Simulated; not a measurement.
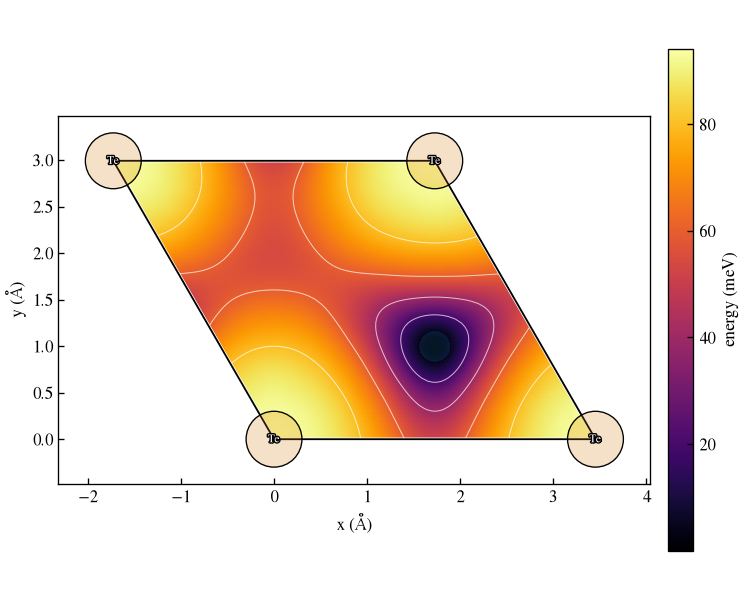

CO on a two-dimensional sheet of Te₂W of the 1T type (3 atoms of substrate and one adsorbate in a 1 × 1 cell). CO is moved over the surface cell; relaxed at each place: the height of the adsorbate's atoms; substrate rigid; the origin of the map has the adsorbate above Te2. Places are given modulo a cell vector. The map is drawn in real space over the plane of the surface. The scan uses a 6 × 6 grid; 10 points were computed and 26 follow by symmetry. All energies are given in meV relative to the lowest grid point. With one adsorbate in each 1 × 1 cell, its nearest image is 3.5 Å away, so neighbouring adsorbates interact. The runs have no spin polarisation; a magnetic state may lie lower. Method: DFT PBE+D3(BJ), scalar-relativistic, plane waves, PAW. Settings: cutoff 420 eV, k-mesh 9×9×1, gaussian smearing 0.1 eV, no spin polarisation.

Drawn: a smooth colour map with a few white contour lines, labelled circles for the atoms of the top layer and small ones for the second layer, the outline of one cell of the plane. Between grid points the surface is interpolated.

The lowest grid point is at a threefold hollow over a second-layer W atom, (4/6, 2/6) of the cell vectors. The highest grid point, the top site over a surface Te atom, (0/6, 0/6) of the cell vectors, lies 94 meV above the lowest.

CO is replaced by Pt; with it change spin treatment polarised (before unpolarised). With one adsorbate in each 1 × 1 cell, its nearest image is 3.5 Å away, so neighbouring adsorbates interact.

> What does this change do to the map?

The minimum (interpolated where it lies between grid points) moves from a threefold hollow over a second-layer W atom, (4/6, 2/6) of the cell vectors to a threefold hollow over a third-layer Te atom, (2/6, 4/6) of the cell vectors. The span from the lowest to the highest grid point grows from 94 to 505 meV. Higher wells of the new map: a threefold hollow over a second-layer W atom, (4/6, 2/6) of the cell vectors, 90 meV up (that grid point lay 0 meV up before). In the new map: at the lowest point the adsorbate has 3 Te at 2.69 Å as nearest neighbours, at the highest 1 Te at 2.47 Å. Its relaxed height above the top atom is 1.81 Å at the lowest and 2.47 Å at the highest point.

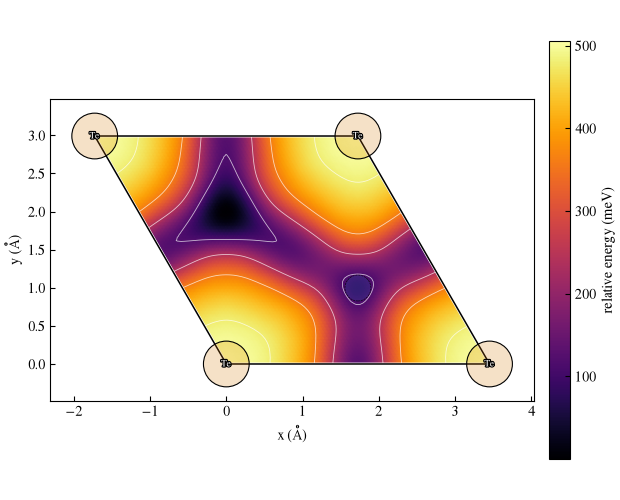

The map after the change, on a colour scale of its own. In the figure: a smooth colour map with a few white contour lines, labelled circles for the atoms of the top layer and small ones for the second layer, the outline of one cell of the plane. Between grid points the surface is interpolated.

PAW datasets: the set soft_1.

Time and hardware: of two timed runs behind this (inputs of 4 to 5 atoms), the shorter took 27 min of wall time and the longer 29 min, on 1 to 2 threads of Arm Neoverse N1 or Arm Neoverse V1. Launch command of the longer: `dft run input.yaml --threads 1 --pin off --max-ram 3072MiB --backend cpu --events-out ev --progress --plain --runs-dir out`. The hosts were shared, and the program was a development build.
